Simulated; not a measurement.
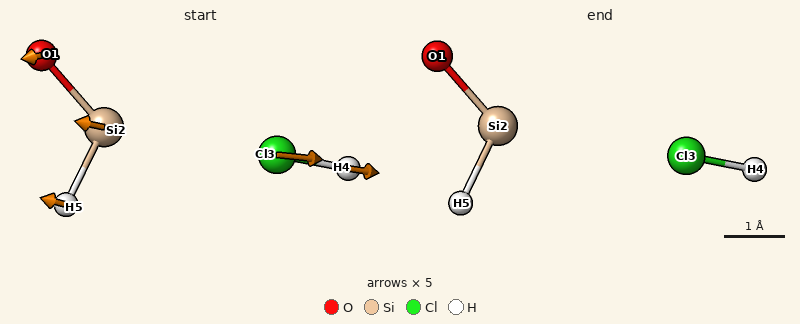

The structure of SiH2OCl (charge −1) before (left) and after (right) a relaxation, at one scale. The orange arrows give the displacements, magnified 5 times.

The picture is a ball-and-stick view, seen at a tilt.

Method: RKS PBE0-D4/def2-TZVPD.

The input:
```yaml
crystal:
  periodic: [false, false, false]
  atoms:
    - {symbol: O, position_ang: [1.476497, 0.523172, 2.128275]}
    - {symbol: Si, position_ang: [0.697665, 0.628407, 0.724985]}
    - {symbol: Cl, position_ang: [-1.048337, -1.341279, -1.254832]}
    - {symbol: H, position_ang: [-1.775796, -2.116572, -2.091054]}
    - {symbol: H, position_ang: [0.874358, 2.168206, 0.233119]}
basis:
  gaussian: {orbitals: def2-TZVPD}
total_charge: -1
hamiltonian: {xc: pbe0, dispersion: d4}
relax: {f_tol: 0.005, max_steps: 200}
```

Command:
```bash
dft run in.yaml --threads 2 --pin off --events-out ev --progress --plain --max-ram 4352MiB
```

> What changed between the two?

Over 8 geometry steps the energy falls by 0.086 eV. The largest force component goes from 1.6 to 0.0047 eV/Å. The forces were under the threshold at step 6 (counted from 0), but the run went on from there. The atom that moves furthest after the best rigid fit is Cl3 (0.18 Å). Largest moves by element: Cl 0.18 Å, H 0.12 Å, Si 0.12 Å, O 0.09 Å. Some distances before and after: Si2–Cl3 3.294 → 3.587 Å, Cl3–H4 1.353 → 1.297 Å, O1–Si2 1.608 → 1.562 Å, Si2–H5 1.626 → 1.615 Å.

Limits of the set-up: the start holds two separate molecules, 3.3 Å apart at their closest, whose relative position is a soft coordinate.

Run time: the PBE0-D4/def2-TZVPD run behind this (5 atoms in its input) took 24 s of wall time on 2 threads of Arm Neoverse V2. The host was shared, and the program was a development build.
